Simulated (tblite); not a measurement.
**Run report: C₃H₅Cl, molecular dynamics**

- system: C₃H₅Cl
- method: GFN2-xTB Langevin dynamics, gas phase (tblite 0.8.0)

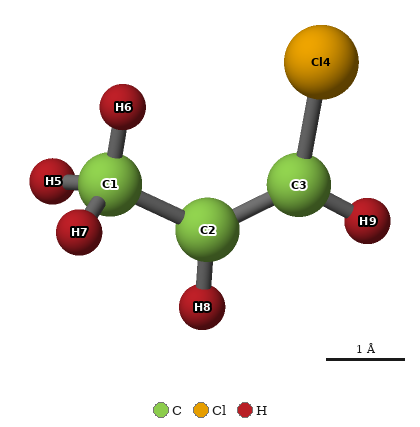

**Figure 1.** The structure as given in the input (ball-and-stick view, seen at a tilt; atoms are numbered from 1 in the order of the input). Bond lengths as drawn: C–C 1.32 to 1.49 Å, C–Cl 1.73 Å and C–H 1.08 to 1.09 Å.

Input
```
{"job": {"dt": 1.0, "steps": 8000, "equilibration": 400, "friction": 0.005, "h_mass": 4.0, "temperature": 500, "xc": "GFN2-xTB", "basis": "xTB", "kind": "md"}, "charge": 0, "multiplicity": 1}
C     -1.139814    -0.056335     0.015789
C      0.270324    -0.520318    -0.099038
C      1.351220     0.236246    -0.017960
Cl     1.309121     1.941090     0.244831
H     -1.686460    -0.301315    -0.894138
H     -1.184845     1.016347     0.179136
H     -1.632560    -0.563664     0.844459
H      0.412926    -1.579446    -0.265359
H      2.354334    -0.148631    -0.108438
```

The first line tells a small driver script what to run in tblite; the rest is the geometry in Å.

Run on 1 CPU thread, shared host.

Command:
```bash
OMP_NUM_THREADS=1 python <driver script> task.json out
```

The program's output
```
t/fs     T/K   E - E0/eV
     0.0    400.9    -0.0000
   350.0    371.9     0.3129
   700.0    390.2     0.3985
  1050.0    399.3     0.3409
  1400.0    633.7     0.7409
  1750.0    591.3     0.2103
  2100.0    539.4     0.3341
  2450.0    581.7     0.3675
  2800.0    680.6     0.6191
  3150.0    458.8     0.3480
  3500.0    457.1     0.3466
  3850.0    405.2     0.2441
  4200.0    404.6     0.5667
  4550.0    277.8     0.4802
  4900.0    472.1     0.3691
  5250.0    912.4     0.9084
  5600.0    677.5     0.2860
  5950.0    335.5     0.5410
  6300.0    267.6     0.3675
  6650.0    459.9     0.6334
  7000.0    479.3     0.5582
  7350.0    540.2     0.7431
  7700.0    708.8     0.7259
  8050.0    365.3     0.5186
  8400.0    605.0     0.4801
```

Trajectory as extended XYZ (Å, eV, eV/Å), 11 of the 25 frames kept, from step=0 to step=8400
```
9
Properties=species:S:1:pos:R:3:forces:R:3 step=0 time_fs=0.0 energy=-367.15335 temperature=400.9
C    -1.1398   -0.0563    0.0158    0.0020   0.0000  -0.0010
C     0.2703   -0.5203   -0.0990    0.0030   0.0000   0.0000
C     1.3512    0.2362   -0.0180   -0.0010   0.0020   0.0030
Cl    1.3091    1.9411    0.2448    0.0000   0.0000  -0.0010
H    -1.6865   -0.3013   -0.8941   -0.0030   0.0010   0.0000
H    -1.1848    1.0163    0.1791    0.0000   0.0010   0.0000
H    -1.6326   -0.5637    0.8445    0.0010  -0.0010   0.0000
H     0.4129   -1.5794   -0.2654   -0.0010  -0.0020  -0.0010
H     2.3543   -0.1486   -0.1084   -0.0020   0.0000   0.0000
9
Properties=species:S:1:pos:R:3:forces:R:3 step=700 time_fs=700.0 energy=-366.75481 temperature=390.2
C    -0.0929    0.3301    0.1873   -0.4110  -0.9190  -1.4980
C     1.3194    0.3209   -0.2154    0.0610   4.9010  -2.4760
C     1.9194    1.2968   -0.9892   -0.7270  -2.9370   2.2060
Cl    1.1020    2.5824   -1.6431   -0.4930   1.1160  -0.4430
H    -0.4190   -0.6879   -0.0890   -0.5700   0.4130   0.0000
H    -0.6566    1.1041   -0.3587    0.1450  -0.4410   0.4590
H    -0.2123    0.3872    1.2363   -0.1050   0.3940   1.0130
H     1.8929   -0.4687   -0.0019    1.9270  -2.6190   1.1060
H     2.9791    1.2409   -1.1471    0.1740   0.0910  -0.3660
9
Properties=species:S:1:pos:R:3:forces:R:3 step=1750 time_fs=1750.0 energy=-366.94309 temperature=591.3
C     0.4178    1.2290   -1.3128   -1.7220   0.1290  -1.9890
C     1.0801    0.0243   -1.8102    0.8920  -0.7250   1.3900
C     0.9131   -0.5526   -2.9723    0.6230  -0.8570  -1.1700
Cl   -0.0620   -0.0497   -4.3117   -0.2540   0.3380   0.3150
H     0.0724    1.1949   -0.3258   -0.2900  -0.3270   1.4080
H    -0.4595    1.4249   -1.9741    0.4210   0.0280   0.4360
H     1.0669    2.0459   -1.4284    0.9320   1.2020  -0.0190
H     1.7939   -0.4184   -1.0735   -0.5190   0.1310  -0.8620
H     1.4985   -1.4021   -3.3237   -0.0830   0.0810   0.4910
9
Properties=species:S:1:pos:R:3:forces:R:3 step=2450 time_fs=2450.0 energy=-366.78581 temperature=581.7
C     0.5331    1.6666   -1.4723    0.7490  -0.4840  -1.2090
C     1.2271    0.5912   -2.2759   -0.6950   0.3080  -1.8460
C     1.0266    0.5727   -3.6278    1.0480   0.2830   2.1160
Cl    0.3863    1.9250   -4.5596    0.1270  -0.9510   0.4850
H     0.0455    1.1996   -0.6702   -1.1940  -0.5510   0.9080
H    -0.1141    2.2734   -2.1243    0.2340  -0.4170   0.5330
H     1.2649    2.2730   -1.0069    0.8330   0.9370   0.2840
H     1.8525   -0.2005   -1.7739   -1.0440   0.9450  -0.6440
H     1.4969   -0.2121   -4.1796   -0.0580  -0.0700  -0.6280
9
Properties=species:S:1:pos:R:3:forces:R:3 step=3500 time_fs=3500.0 energy=-366.80674 temperature=457.1
C    -3.0968   -0.2977   -1.0749   -0.4990  -1.7430   0.3160
C    -2.5378   -0.3819   -2.4985   -0.1130  -0.3920   1.9830
C    -2.5842    0.6542   -3.2898   -0.9860   1.4370  -0.3960
Cl   -3.5768    2.1176   -2.8497    0.9960  -1.1110  -0.4010
H    -2.3733   -0.0320   -0.3156    0.5800   0.4510  -0.2900
H    -3.3652   -1.3281   -0.7455   -0.0760   0.4010  -0.4010
H    -3.9875    0.3137   -0.8610    0.4830  -0.0460  -0.8150
H    -2.0124   -1.3302   -2.7446   -0.3840   1.0040   0.0940
H    -2.1827    0.7376   -4.2810   -0.0010  -0.0010  -0.0890
9
Properties=species:S:1:pos:R:3:forces:R:3 step=4200 time_fs=4200.0 energy=-366.58668 temperature=404.6
C    -1.3498   -1.7512   -3.1875    2.4200   1.4440  -1.1360
C    -1.7682   -0.6211   -4.0736   -1.3550   0.1090  -1.3200
C    -2.9604   -0.0133   -4.2564    2.2440   0.6470  -0.8490
Cl   -4.2341   -0.1760   -3.1861   -0.9850  -0.1610   0.3830
H    -0.7000   -1.1844   -2.5228    0.2800  -0.2390   0.7470
H    -0.5659   -2.4053   -3.7461   -2.0260   0.4690   0.9210
H    -2.1451   -2.1268   -2.6090   -0.5840  -1.0360   0.1080
H    -1.0264   -0.2891   -4.7814    0.2740  -0.1170  -0.0930
H    -3.0142    0.8087   -5.0461   -0.2690  -1.1160   1.2390
9
Properties=species:S:1:pos:R:3:forces:R:3 step=4900 time_fs=4900.0 energy=-366.78429 temperature=472.1
C    -1.6668   -1.3314   -2.9714    0.5960   2.0760   0.5440
C    -2.3423   -0.5782   -4.0761   -2.7170   0.2820   3.4740
C    -3.5148    0.0565   -3.9245    1.2420  -0.3980  -0.7570
Cl   -4.3722    0.1315   -2.4703   -0.2640   0.1170   0.4750
H    -1.2385   -2.1683   -3.4533    1.0940  -0.7200   0.0520
H    -2.2977   -1.6757   -2.1644   -0.4080   0.1420  -0.0490
H    -0.9355   -0.5680   -2.4891   -0.6530  -1.6040  -0.7860
H    -1.9575   -0.6736   -4.9961    1.4010  -0.0180  -2.9070
H    -3.9505    0.5819   -4.7541   -0.2910   0.1230  -0.0460
9
Properties=species:S:1:pos:R:3:forces:R:3 step=5950 time_fs=5950.0 energy=-366.61234 temperature=335.5
C    -1.5626   -3.2142   -1.2744   -1.2020  -0.8330   0.3730
C    -2.1265   -1.9524   -1.6836   -1.5100   1.9440   0.2140
C    -1.7708   -0.6930   -1.3131   -2.0650  -2.2510  -1.6250
Cl   -0.5061   -0.3251   -0.2950    0.8430   0.3560   0.3960
H    -2.0813   -3.5799   -0.3944   -0.0400  -0.1980   0.1820
H    -0.5686   -3.1612   -1.1138    3.3940   0.4610   1.1750
H    -1.6235   -3.9340   -2.0443   -0.6780  -0.9540  -0.9650
H    -3.1204   -2.1702   -2.1343    0.7850   1.0280  -0.1610
H    -2.4225    0.0694   -1.7270    0.4740   0.4470   0.4110
9
Properties=species:S:1:pos:R:3:forces:R:3 step=6650 time_fs=6650.0 energy=-366.51993 temperature=459.9
C    -2.3714   -5.3886   -0.2988    1.7800  -4.3130   1.6740
C    -2.4126   -4.0415   -0.6837    0.1360   2.1410   0.0310
C    -1.3618   -3.3386   -1.0852   -1.6610   2.4710  -1.9030
Cl    0.2666   -3.7466   -1.4354   -0.3560  -0.2690   0.2070
H    -3.2289   -5.9366   -0.6542   -0.2600  -0.2450  -0.2350
H    -2.3593   -5.5493    0.8041   -0.2420   0.3200  -0.3560
H    -1.4099   -5.9745   -0.6036   -1.4900   1.1650   0.0340
H    -3.3634   -3.5074   -0.4693    0.7520  -0.3090  -0.5340
H    -1.7263   -2.3622   -1.5901    1.3390  -0.9610   1.0820
9
Properties=species:S:1:pos:R:3:forces:R:3 step=7700 time_fs=7700.0 energy=-366.42740 temperature=708.8
C    -0.9102   -6.1081   -0.7575    2.6870  -0.9180   1.3130
C    -1.5462   -4.8753   -0.9680   -1.5840   1.9860  -2.8680
C    -1.7319   -4.5150   -2.2599    1.1270  -1.8620   1.3220
Cl   -1.1684   -5.4359   -3.6841   -0.3120   0.4890   1.0280
H     0.1298   -5.9684   -1.0378    0.9260   0.2240   0.6720
H    -1.1288   -6.7220   -1.5382   -1.4130  -2.3420  -1.8950
H    -0.9597   -6.6017    0.1804   -0.2330  -0.1360   0.8270
H    -1.9545   -4.2586   -0.2063   -0.0800   0.3390   0.4200
H    -2.1347   -3.6234   -2.5231   -1.1180   2.2220  -0.8200
9
Properties=species:S:1:pos:R:3:forces:R:3 step=8400 time_fs=8400.0 energy=-366.67324 temperature=605.0
C    -2.0391   -7.9516   -2.1845   -1.2350  -1.0410  -1.5090
C    -1.3439   -6.7126   -2.7151    0.1380  -1.3360   1.3960
C    -1.1271   -6.5769   -4.0069    0.3050  -0.0310  -0.6870
Cl   -1.4491   -7.7224   -5.3241   -0.1470   0.3600   0.9060
H    -1.5438   -8.6997   -1.5233    0.5130   0.7300  -1.0170
H    -2.5014   -8.4700   -3.1381    1.0620   0.5390   1.9130
H    -2.8997   -7.7248   -1.5708   -0.3480   0.6740   0.0590
H    -0.9506   -6.0167   -1.9320   -0.5130  -0.4130  -1.1250
H    -0.6553   -5.7329   -4.4557    0.2260   0.5170   0.0640
```

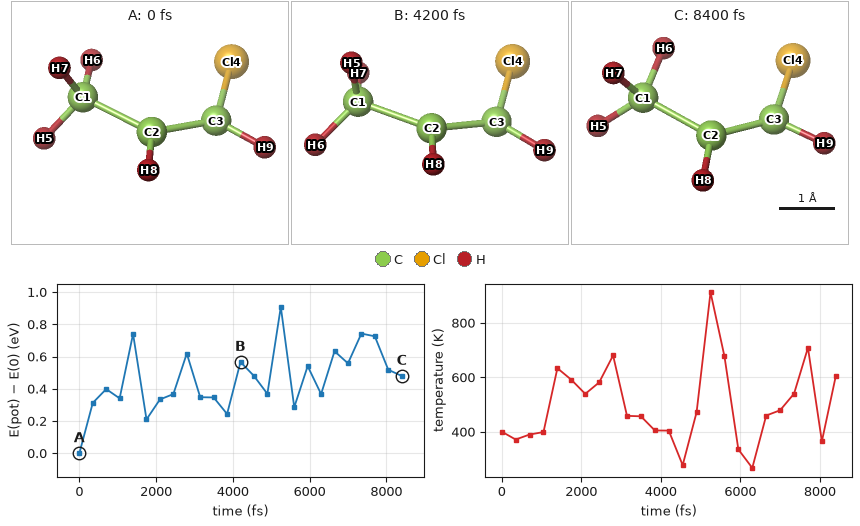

**Figure 2.** Frames of the molecular dynamics (ball-and-stick, seen at a tilt) above the curves, on which the letters mark them. The trajectory kept here has 25 frames over 8400 fs. The temperature starts at 401 K, ranges from 268 to 912 K and averages 500 K over the second half. The potential energy ends 0.480 eV above its first value. After an unweighted best fit of the last frame on the first, the root-mean-square displacement is 0.15 Å.

Key numbers

- outcome: finished
- mean temperature over the second half: 500 K
- trajectory: 25 frames kept, 8400 fs
- wall time: 38 s
- peak memory: 0.51 GiB

Hardware used: one thread of AMD EPYC 7B13. The machine was shared with other jobs.
